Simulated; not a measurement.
# Cu27 slab: levels of theory

Aim: for Cu27 slab, compare levels of theory; the runs are relaxing the atoms and single point.

Method: DFT PBE+D3(BJ), scalar-relativistic, plane waves, PAW, and further levels as typed in the inputs.

## Step 1: The system as given

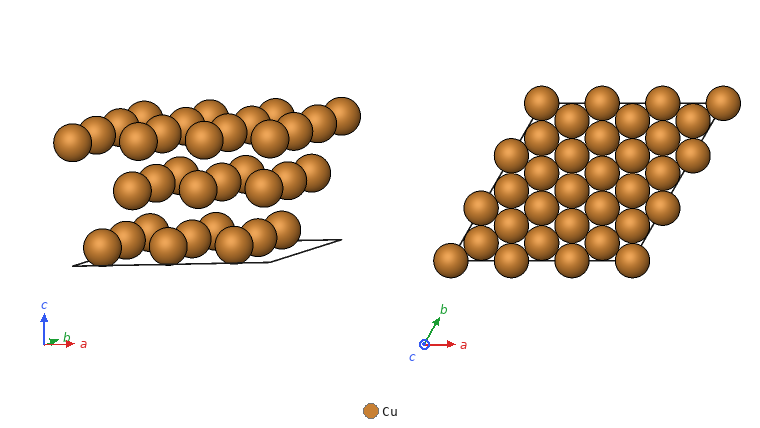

The starting structure, seen from the side (left, normal up) and from above (right) (copper orange). Atoms on the faces are drawn again on the opposite ones.

Coordinates:

```cif
data_structure
_symmetry_space_group_name_H-M 'P 1'
_symmetry_Int_Tables_number 1
_cell_length_a 7.6686
_cell_length_b 7.6686
_cell_length_c 22.1742
_cell_angle_alpha 90.000
_cell_angle_beta 90.000
_cell_angle_gamma 60.000
_cell_volume 1129.30
loop_
_atom_site_label
_atom_site_type_symbol
_atom_site_fract_x
_atom_site_fract_y
_atom_site_fract_z
_atom_site_occupancy
Cu1 Cu 0.11111 0.11111 0.40588 1
Cu2 Cu 0.44444 0.11111 0.40588 1
Cu3 Cu 0.77778 0.11111 0.40588 1
Cu4 Cu 0.11111 0.44444 0.40588 1
Cu5 Cu 0.44444 0.44444 0.40588 1
Cu6 Cu 0.77778 0.44444 0.40588 1
Cu7 Cu 0.11111 0.77778 0.40588 1
Cu8 Cu 0.44444 0.77778 0.40588 1
Cu9 Cu 0.77778 0.77778 0.40588 1
Cu10 Cu 0.88889 0.22222 0.50000 1
Cu11 Cu 0.22222 0.22222 0.50000 1
Cu12 Cu 0.55556 0.22222 0.50000 1
Cu13 Cu 0.88889 0.55556 0.50000 1
Cu14 Cu 0.22222 0.55556 0.50000 1
Cu15 Cu 0.55556 0.55556 0.50000 1
Cu16 Cu 0.88889 0.88889 0.50000 1
Cu17 Cu 0.22222 0.88889 0.50000 1
Cu18 Cu 0.55556 0.88889 0.50000 1
Cu19 Cu 0.00000 0.00000 0.59412 1
Cu20 Cu 0.33333 0.00000 0.59412 1
Cu21 Cu 0.66667 0.00000 0.59412 1
Cu22 Cu 0.00000 0.33333 0.59412 1
Cu23 Cu 0.33333 0.33333 0.59412 1
Cu24 Cu 0.66667 0.33333 0.59412 1
Cu25 Cu 0.00000 0.66667 0.59412 1
Cu26 Cu 0.33333 0.66667 0.59412 1
Cu27 Cu 0.66667 0.66667 0.59412 1
```

## Step 2: Relaxing the atoms: Cu27 slab, no spin

The input, input.yaml:

```yaml
crystal:
  lattice:
    - [7.668573042, 0.0, 0.0]
    - [3.834286521, 6.6411790651, 0.0]
    - [0.0, 0.0, 22.1742424462]
  atoms:
    - { symbol: Cu, position: [0.1111111111, 0.1111111111, 0.4058763235] }
    - { symbol: Cu, position: [0.4444444444, 0.1111111111, 0.4058763235] }
    - { symbol: Cu, position: [0.7777777778, 0.1111111111, 0.4058763235] }
    - { symbol: Cu, position: [0.1111111111, 0.4444444444, 0.4058763235] }
    - { symbol: Cu, position: [0.4444444444, 0.4444444444, 0.4058763235] }
    - { symbol: Cu, position: [0.7777777778, 0.4444444444, 0.4058763235] }
    - { symbol: Cu, position: [0.1111111111, 0.7777777778, 0.4058763235] }
    - { symbol: Cu, position: [0.4444444444, 0.7777777778, 0.4058763235] }
    - { symbol: Cu, position: [0.7777777778, 0.7777777778, 0.4058763235] }
    - { symbol: Cu, position: [-0.1111111111, 0.2222222222, 0.5] }
    - { symbol: Cu, position: [0.2222222222, 0.2222222222, 0.5] }
    - { symbol: Cu, position: [0.5555555556, 0.2222222222, 0.5] }
    - { symbol: Cu, position: [-0.1111111111, 0.5555555556, 0.5] }
    - { symbol: Cu, position: [0.2222222222, 0.5555555556, 0.5] }
    - { symbol: Cu, position: [0.5555555556, 0.5555555556, 0.5] }
    - { symbol: Cu, position: [-0.1111111111, 0.8888888889, 0.5] }
    - { symbol: Cu, position: [0.2222222222, 0.8888888889, 0.5] }
    - { symbol: Cu, position: [0.5555555556, 0.8888888889, 0.5] }
    - { symbol: Cu, position: [0.0, 0.0, 0.5941236765] }
    - { symbol: Cu, position: [0.3333333333, 0.0, 0.5941236765] }
    - { symbol: Cu, position: [0.6666666667, 0.0, 0.5941236765] }
    - { symbol: Cu, position: [0.0, 0.3333333333, 0.5941236765] }
    - { symbol: Cu, position: [0.3333333333, 0.3333333333, 0.5941236765] }
    - { symbol: Cu, position: [0.6666666667, 0.3333333333, 0.5941236765] }
    - { symbol: Cu, position: [0.0, 0.6666666667, 0.5941236765] }
    - { symbol: Cu, position: [0.3333333333, 0.6666666667, 0.5941236765] }
    - { symbol: Cu, position: [0.6666666667, 0.6666666667, 0.5941236765] }
scf:
  occupations: { method: gaussian, width: 0.1 }
output:
  forces: true
  write_density: true
  write_potential: true
  elf: true
  volumetric_format: npy
hamiltonian:
  xc: pbe
  dispersion: d3bj
kpoints:
  mp_grid: { grid: [4, 4, 1] }
efield:
  axis: 3
  dipole_correction: true
relax:
  f_tol: 0.01
  max_steps: 80
  constraints: [{ sites: [0, 1, 2, 3, 4, 5, 6, 7, 8] }]
```

Command:

```sh
$ dft run input.yaml --threads 8 --pin off --max-ram 15360MiB --backend cpu --events-out ev --progress --plain --runs-dir out
```

The log of the run (excerpt; [...] marks lines left out):

```text
Warning: RAYON_NUM_THREADS=8 ignored (pool sized by the plan → 8); use --threads N
[...]
Pseudopotentials: kind: paw
Pseudopotential: Cu, paw, valence charge 19, recommended cutoff 420 eV (normal), Cu.paw
Functional definition: PBE
[...]
Crystal: 27 atoms, lattice volume = 1129.298 Å³
Basis set: ecut = 420 eV, 22005 PW (Γ), exchange–correlation on 108×108×300 points (8 copies of the dense FFT grid, shifted against one another)
Bands: 308, of which v1, the nominal top of the filled ones, is band 257 counted from 1 (256 counted from 0)
Symmetry: 54 space group operations
k-points: 4 of 16 (time reversal used)
[...]
SCF iter   1: F=—  HF=-178881.234528 eV  |F-HF|=—  |Δ(HF+E_count)|=         —  Δρ=1.55e-3  dr2=1.44e-1  ethr=1.77e-3  p=0.000 e·Å  D=2.09e-13 V/Å  ΔV_dip=-0.00 eV  dr2_dipole=3.79e-8  V_vac-E_F(+/−)=4.83/4.83 eV  ⟨swp⟩=7.0  Hψ=5210  notcnv=0  defer=101
[...]
relax step   1: F+E_penalty+E_count = -178881.24327382 eV  Δ(F+E_penalty+E_count) = +0.000e0 eV  max|allowed force component| = 1.800e-1 eV/Å  Δτ_max = 0.0000 Å  (9 SCF iters, dr2 threshold 2.50e-6 eV, accepted)
[...]
relax step   3: F+E_penalty+E_count = -178881.33027476 eV  Δ(F+E_penalty+E_count) = -3.665e-2 eV  max|allowed force component| = 2.046e-2 eV/Å  Δτ_max = 0.0755 Å  (13 SCF iters, dr2 threshold 9.29e-7 eV, accepted)
[...]
relax step   4: F+E_penalty+E_count = -178881.33119391 eV  Δ(F+E_penalty+E_count) = -9.192e-4 eV  max|allowed force component| = 4.838e-4 eV/Å  Δτ_max = 0.0098 Å  (11 SCF iters, accepted)
NSCF: frozen V_eff on 4 k-points
[...]
WARN: The input density's exchange-correlation potential varies sharply where the density is thin. Do not read a vacuum level from v_tot or v_xc, or from such a field of the output density. On a cell that repeats whose density bears no net charge and no dipole along the vacuum's axis use [...]
    - { symbol: Cu, position: [0.1111111111111111, 0.7777777777777777, 0.40587632349999997] }
    - { symbol: Cu, position: [0.4444444444444444, 0.7777777777777777, 0.40587632349999997] }
    - { symbol: Cu, position: [0.7777777777777777, 0.7777777777777777, 0.40587632349999997] }
    - { symbol: Cu, position: [-0.11111111111111108, 0.22222222222222218, 0.4976847830148345] }
    - { symbol: Cu, position: [0.2222222222222222, 0.22222222222222218, 0.4976847830148345] }
    - { symbol: Cu, position: [0.5555555555555555, 0.22222222222222218, 0.4976847830148345] }
    - { symbol: Cu, position: [-0.1111111111111111, 0.5555555555555555, 0.4976847830148345] }
    - { symbol: Cu, position: [0.2222222222222222, 0.5555555555555555, 0.4976847830148345] }
    - { symbol: Cu, position: [0.5555555555555556, 0.5555555555555555, 0.4976847830148345] }
    - { symbol: Cu, position: [-0.11111111111111105, 0.8888888888888886, 0.4976847830148345] }
    - { symbol: Cu, position: [0.2222222222222222, 0.8888888888888886, 0.4976847830148345] }
    - { symbol: Cu, position: [0.5555555555555556, 0.8888888888888886, 0.4976847830148345] }
    - { symbol: Cu, position: [-1.6941052275345848e-18, -5.715408739304819e-19, 0.5894982187536727] }
    - { symbol: Cu, position: [0.33333333333333326, -5.715408739304819e-19, 0.5894982187536727] }
    - { symbol: Cu, position: [0.6666666666666665, -5.715408739304818e-19, 0.5894982187536727] }
    - { symbol: Cu, position: [0.0, 0.33333333333333326, 0.5894982187536727] }
    - { symbol: Cu, position: [0.33333333333333326, 0.33333333333333326, 0.5894982187536727] }
    - { symbol: Cu, position: [0.6666666666666665, 0.33333333333333326, 0.5894982187536727] }
    - { symbol: Cu, position: [0.0, 0.6666666666666665, 0.5894982187536727] }
    - { symbol: Cu, position: [0.33333333333333326, 0.6666666666666665, 0.5894982187536727] }
    - { symbol: Cu, position: [0.6666666666666665, 0.6666666666666665, 0.5894982187536727] }
```

Wall time 56 s (8 threads of Intel Xeon Platinum 8488C (Sapphire Rapids), shared host); peak memory 6.6 GiB.

Step by step:

| step | E - E(step 1) (eV/cell) | largest force component (eV/Å) |
| --- | --- | --- |
| 1 | 0.0000 | 0.1800 |
| 2 | -0.0504 | 0.1219 |
| 3 | -0.0870 | 0.0205 |
| 4 | -0.0879 | 0.0005 |

Step 1 is the start.

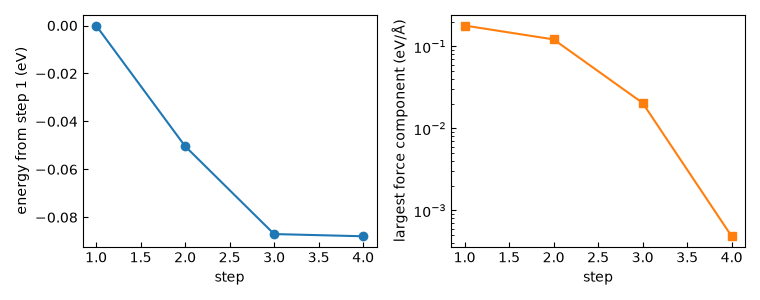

Energy and largest force along the relaxation.

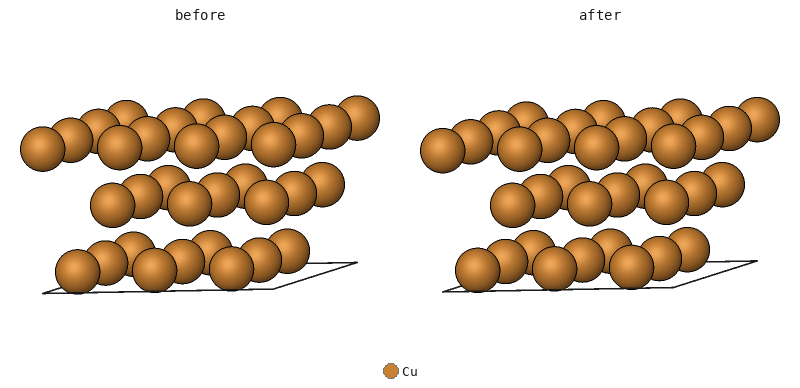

The structure before (left) and after (right) the relaxation, drawn at the same scale.

The cell repeats along c, and a dipole correction in the vacuum removes the field between the copies.

Atoms 1, 2, 3, 4, 5, 6, 7, 8, 9 (counted from 1; the input counts from 0) are held at their places.

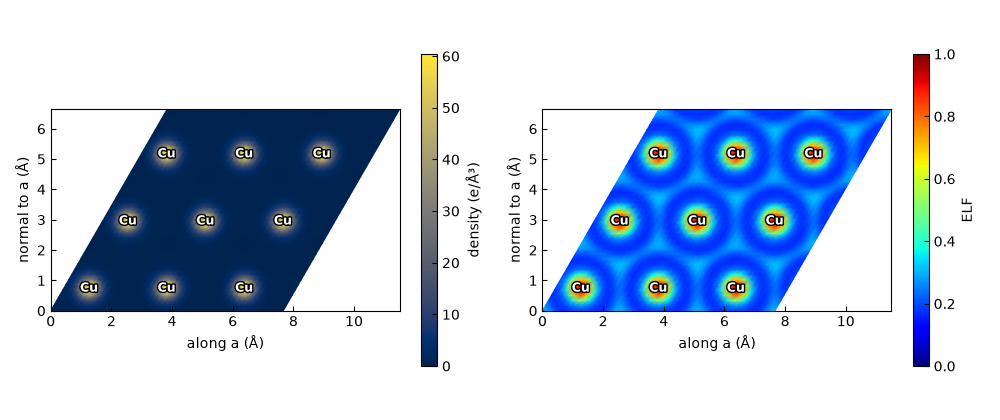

Density (left) and ELF (right) in a lattice plane of the grid's cell (edges 7.67 and 7.67 Å, at 0.406 of the third edge), which holds Cu. Only atoms in the plane are labelled. Both are smooth fields of the valence electrons: close to the nuclei they are not physical.

## Step 3: Single point: PBE

It takes the final geometry of step 2.

The input, input.yaml:

```yaml
crystal:
  lattice:
    - [7.668573042, 0.0, 0.0]
    - [3.834286521, 6.6411790651, 0.0]
    - [0.0, 0.0, 22.1742424462]
  atoms:
    - { symbol: Cu, position: [0.1111111111, 0.1111111111, 0.4058763235] }
    - { symbol: Cu, position: [0.4444444444, 0.1111111111, 0.4058763235] }
    - { symbol: Cu, position: [0.7777777778, 0.1111111111, 0.4058763235] }
    - { symbol: Cu, position: [0.1111111111, 0.4444444444, 0.4058763235] }
    - { symbol: Cu, position: [0.4444444444, 0.4444444444, 0.4058763235] }
    - { symbol: Cu, position: [0.7777777778, 0.4444444444, 0.4058763235] }
    - { symbol: Cu, position: [0.1111111111, 0.7777777778, 0.4058763235] }
    - { symbol: Cu, position: [0.4444444444, 0.7777777778, 0.4058763235] }
    - { symbol: Cu, position: [0.7777777778, 0.7777777778, 0.4058763235] }
    - { symbol: Cu, position: [-0.1111111111, 0.2222222222, 0.497684783] }
    - { symbol: Cu, position: [0.2222222222, 0.2222222222, 0.497684783] }
    - { symbol: Cu, position: [0.5555555556, 0.2222222222, 0.497684783] }
    - { symbol: Cu, position: [-0.1111111111, 0.5555555556, 0.497684783] }
    - { symbol: Cu, position: [0.2222222222, 0.5555555556, 0.497684783] }
    - { symbol: Cu, position: [0.5555555556, 0.5555555556, 0.497684783] }
    - { symbol: Cu, position: [-0.1111111111, 0.8888888889, 0.497684783] }
    - { symbol: Cu, position: [0.2222222222, 0.8888888889, 0.497684783] }
    - { symbol: Cu, position: [0.5555555556, 0.8888888889, 0.497684783] }
    - { symbol: Cu, position: [0.0, 0.0, 0.5894982188] }
    - { symbol: Cu, position: [0.3333333333, 0.0, 0.5894982188] }
    - { symbol: Cu, position: [0.6666666667, 0.0, 0.5894982188] }
    - { symbol: Cu, position: [0.0, 0.3333333333, 0.5894982188] }
    - { symbol: Cu, position: [0.3333333333, 0.3333333333, 0.5894982188] }
    - { symbol: Cu, position: [0.6666666667, 0.3333333333, 0.5894982188] }
    - { symbol: Cu, position: [0.0, 0.6666666667, 0.5894982188] }
    - { symbol: Cu, position: [0.3333333333, 0.6666666667, 0.5894982188] }
    - { symbol: Cu, position: [0.6666666667, 0.6666666667, 0.5894982188] }
scf:
  occupations: { method: gaussian, width: 0.1 }
output:
  forces: true
hamiltonian:
  xc: pbe
kpoints:
  mp_grid: { grid: [4, 4, 1] }
efield:
  axis: 3
  dipole_correction: true
```

Command:

```sh
$ dft run input.yaml --threads 8 --pin off --max-ram 15360MiB --backend cpu --events-out ev --progress --plain --runs-dir out
```

The log of the run (excerpt; [...] marks lines left out):

```text
Warning: RAYON_NUM_THREADS=8 ignored (pool sized by the plan → 8); use --threads N
[...]
[... 3 set-up lines as earlier in the session ...]
[...]
Crystal: 27 atoms, lattice volume = 1129.298 Å³
Basis set: ecut = 420 eV, 22005 PW (Γ), exchange–correlation on 108×108×300 points (8 copies of the dense FFT grid, shifted against one another)
Bands: 284, of which v1, the nominal top of the filled ones, is band 257 counted from 1 (256 counted from 0)
[... 1 set-up line as earlier in the session ...]
k-points: 4 of 16 (time reversal used)
[...]
SCF iter   1: F=—  HF=-178870.910355 eV  |F-HF|=—  |Δ(HF+E_count)|=         —  Δρ=1.73e-3  dr2=9.69e-2  ethr=1.77e-3  p=-0.000 e·Å  D=-6.22e-6 V/Å  ΔV_dip=0.00 eV  dr2_dipole=4.36e-9  V_vac-E_F(+/−)=4.81/4.81 eV  ⟨swp⟩=7.0  Hψ=4893  notcnv=0  defer=20
[...]
SCF converged after 12 iterations
Free energy (F): -178870.913389 eV
[...]
E sigma→0 (E₀):  -178870.833991 eV
Entropy (-TS):   -0.158795 eV (-5.881 meV/atom)
Fermi energy:    1.380068 eV
Dipole field:    D = -0.000035 V/Å  (p = -0.000221 e·Å, saw-weighted, corrected)
Work function:   Φ+ = 4.7234 eV   Φ− = 4.7226 eV
Levels:          The Fermi level and band energies are counted from a zero that moves with the ramp; work functions are not
[...]
--- Forces (eV/Å), atoms counted from 1 ---
  atom   1  Cu    -0.00000000     0.00000000    -0.14274905
  atom   2  Cu    -0.00000000    -0.00000000    -0.14274905
  atom   3  Cu    -0.00000000    -0.00000000    -0.14274905
  atom   4  Cu    -0.00000000    -0.00000000    -0.14274905
  atom   5  Cu    -0.00000000    -0.00000000    -0.14274905
  atom   6  Cu    -0.00000000    -0.00000000    -0.14274905
  atom   7  Cu    -0.00000000    -0.00000000    -0.14274905
  atom   8  Cu    -0.00000000    -0.00000000    -0.14274905
[...]
```

Wall time 12 s (8 threads of Intel Xeon Platinum 8488C (Sapphire Rapids), shared host); peak memory 4.7 GiB.

## Step 4: Single point: r2SCAN+rVV10

It takes the final geometry of step 2.

Changes to input.yaml since step 3:

```diff
@@ -38,3 +38,4 @@
 hamiltonian:
-  xc: pbe
+  xc: r2scan
+  dispersion: rvv10
 kpoints:
```

Command:

```sh
$ dft run input.yaml --threads 8 --pin off --max-ram 15360MiB --backend cpu --events-out ev --progress --plain --runs-dir out
```

The log of the run (excerpt; [...] marks lines left out):

```text
Warning: RAYON_NUM_THREADS=8 ignored (pool sized by the plan → 8); use --threads N
[...]
[... 1 set-up line as earlier in the session ...]
Pseudopotential: Cu, paw, valence charge 19, recommended cutoff 500 eV (meta_gga), Cu.paw
Functional definition: r2SCAN+rVV10
[...]
Crystal: 27 atoms, lattice volume = 1129.298 Å³
Basis set: ecut = 500 eV, 28485 PW (Γ), exchange–correlation on 256×256×768 points (64 copies of the dense FFT grid, shifted against one another)
Bands: 284, of which v1, the nominal top of the filled ones, is band 257 counted from 1 (256 counted from 0)
[... 1 set-up line as earlier in the session ...]
k-points: 4 of 16 (time reversal used)
[...]
rVV10 density: all electrons in the spheres
[...]
SCF converged after 13 iterations
Free energy (F): -179003.235208 eV
[...]
E sigma→0 (E₀):  -179003.159292 eV
Entropy (-TS):   -0.151833 eV (-5.623 meV/atom)
Fermi energy:    1.254538 eV
Dipole field:    D = -0.000008 V/Å  (p = -0.000050 e·Å, saw-weighted, corrected)
Work function:   Φ+ = 4.8110 eV   Φ− = 4.8109 eV
Levels:          The Fermi level and band energies are counted from a zero that moves with the ramp; work functions are not
[...]
--- Forces (eV/Å), atoms counted from 1 ---
  atom   1  Cu     0.00000000     0.00000000     0.17445712
  atom   2  Cu     0.00000000     0.00000000     0.17445712
  atom   3  Cu     0.00000000    -0.00000000     0.17445712
  atom   4  Cu     0.00000000     0.00000000     0.17445712
  atom   5  Cu     0.00000000    -0.00000000     0.17445712
  atom   6  Cu     0.00000000     0.00000000     0.17445712
  atom   7  Cu     0.00000000     0.00000000     0.17445712
  atom   8  Cu     0.00000000    -0.00000000     0.17445712
[...]
```

Run time: 40 s. Hardware: 8 threads of Intel Xeon Platinum 8488C (Sapphire Rapids), shared host; peak memory 8.3 GiB.

## Step 5: Single point: r2SCAN

It takes the final geometry of step 2.

Changes to input.yaml since step 4:

```diff
@@ -39,3 +39,2 @@
   xc: r2scan
-  dispersion: rvv10
 kpoints:
```

Command:

```sh
$ dft run input.yaml --threads 8 --pin off --max-ram 15360MiB --backend cpu --events-out ev --progress --plain --runs-dir out
```

The log of the run (excerpt; [...] marks lines left out):

```text
Warning: RAYON_NUM_THREADS=8 ignored (pool sized by the plan → 8); use --threads N
[...]
[... 2 set-up lines as earlier in the session ...]
Functional definition: r2SCAN
[...]
Crystal: 27 atoms, lattice volume = 1129.298 Å³
Basis set: ecut = 500 eV, 28485 PW (Γ), exchange–correlation on 240×240×648 points (64 copies of the dense FFT grid, shifted against one another)
Bands: 284, of which v1, the nominal top of the filled ones, is band 257 counted from 1 (256 counted from 0)
[... 1 set-up line as earlier in the session ...]
k-points: 4 of 16 (time reversal used)
[...]
SCF iter   1: F=—  HF=-179033.504751 eV  |F-HF|=—  |Δ(HF+E_count)|=         —  Δρ=2.39e-2  dr2=3.77e0  dr2_τ=2.89e-2  ethr=1.77e-3  p=-0.000 e·Å  D=-1.16e-6 V/Å  ΔV_dip=0.00 eV  dr2_dipole=8.46e-8  V_vac-E_F(+/−)=5.17/5.17 eV  ⟨swp⟩=7.0  Hψ=4870  notcnv=0  defer=22
[...]
SCF converged after 12 iterations
Free energy (F): -179033.009869 eV
[...]
E sigma→0 (E₀):  -179032.934153 eV
Entropy (-TS):   -0.151432 eV (-5.609 meV/atom)
Fermi energy:    1.307089 eV
Dipole field:    D = 0.000042 V/Å  (p = 0.000265 e·Å, saw-weighted, corrected)
Work function:   Φ+ = 4.7383 eV   Φ− = 4.7393 eV
Levels:          The Fermi level and band energies are counted from a zero that moves with the ramp; work functions are not
[...]
--- Forces (eV/Å), atoms counted from 1 ---
  atom   1  Cu     0.00000000    -0.00000000     0.12570734
  atom   2  Cu     0.00000000    -0.00000000     0.12570734
  atom   3  Cu     0.00000000    -0.00000000     0.12570734
  atom   4  Cu     0.00000000    -0.00000000     0.12570734
  atom   5  Cu     0.00000000    -0.00000000     0.12570734
  atom   6  Cu     0.00000000    -0.00000000     0.12570734
  atom   7  Cu     0.00000000    -0.00000000     0.12570734
  atom   8  Cu     0.00000000    -0.00000000     0.12570734
[...]
```

Run time: 26 s. Hardware: 8 threads of Intel Xeon Platinum 8488C (Sapphire Rapids), shared host; peak memory 7.5 GiB.

## Step 6: Single point: PBE+D4

It takes the final geometry of step 2.

Changes to input.yaml since step 5:

```diff
@@ -38,3 +38,4 @@
 hamiltonian:
-  xc: r2scan
+  xc: pbe
+  dispersion: d4
 kpoints:
```

Command:

```sh
$ dft run input.yaml --threads 8 --pin off --max-ram 15360MiB --backend cpu --events-out ev --progress --plain --runs-dir out
```

The log of the run (excerpt; [...] marks lines left out):

```text
Warning: RAYON_NUM_THREADS=8 ignored (pool sized by the plan → 8); use --threads N
[...]
[... 3 set-up lines as earlier in the session ...]
[...]
Crystal: 27 atoms, lattice volume = 1129.298 Å³
Basis set: ecut = 420 eV, 22005 PW (Γ), exchange–correlation on 108×108×300 points (8 copies of the dense FFT grid, shifted against one another)
Bands: 284, of which v1, the nominal top of the filled ones, is band 257 counted from 1 (256 counted from 0)
[... 1 set-up line as earlier in the session ...]
k-points: 4 of 16 (time reversal used)
[...]
SCF iter   1: F=—  HF=-178881.779696 eV  |F-HF|=—  |Δ(HF+E_count)|=         —  Δρ=1.73e-3  dr2=9.69e-2  ethr=1.77e-3  p=-0.000 e·Å  D=-6.22e-6 V/Å  ΔV_dip=0.00 eV  dr2_dipole=4.36e-9  V_vac-E_F(+/−)=4.81/4.81 eV  ⟨swp⟩=7.0  Hψ=4893  notcnv=0  defer=20
[...]
SCF converged after 12 iterations
Free energy (F): -178881.782730 eV
[...]
E sigma→0 (E₀):  -178881.703332 eV
Entropy (-TS):   -0.158795 eV (-5.881 meV/atom)
Fermi energy:    1.380068 eV
Dipole field:    D = -0.000035 V/Å  (p = -0.000221 e·Å, saw-weighted, corrected)
Work function:   Φ+ = 4.7234 eV   Φ− = 4.7226 eV
Levels:          The Fermi level and band energies are counted from a zero that moves with the ramp; work functions are not
[...]
--- Forces (eV/Å), atoms counted from 1 ---
  atom   1  Cu    -0.00000000     0.00000000     0.01668624
  atom   2  Cu     0.00000000    -0.00000000     0.01668624
  atom   3  Cu    -0.00000000    -0.00000000     0.01668624
  atom   4  Cu     0.00000000    -0.00000000     0.01668624
  atom   5  Cu     0.00000000    -0.00000000     0.01668624
  atom   6  Cu    -0.00000000    -0.00000000     0.01668624
  atom   7  Cu     0.00000000     0.00000000     0.01668624
  atom   8  Cu     0.00000000    -0.00000000     0.01668624
[...]
```

Run time: 12 s. Hardware: 8 threads of Intel Xeon Platinum 8488C (Sapphire Rapids), shared host; peak memory 4.7 GiB.

## Step 7: Summary of results

| step | level | energy (eV) | gap on the mesh (eV) | time |
| --- | --- | --- | --- | --- |
| 2 | PBE+D3(BJ) | -178881.252 | 0.00 | 56 s |
| 3 | PBE | -178870.834 | n/a | 12 s |
| 4 | r2SCAN+rVV10 | -179003.159 | n/a | 40 s |
| 5 | r2SCAN | -179032.934 | n/a | 26 s |
| 6 | PBE+D4 | -178881.703 | n/a | 12 s |

Totals of different systems or levels have different zeros; only balanced differences at one level mean anything.

The rows set the runs side by side; convergence of the settings was not tested in this session.
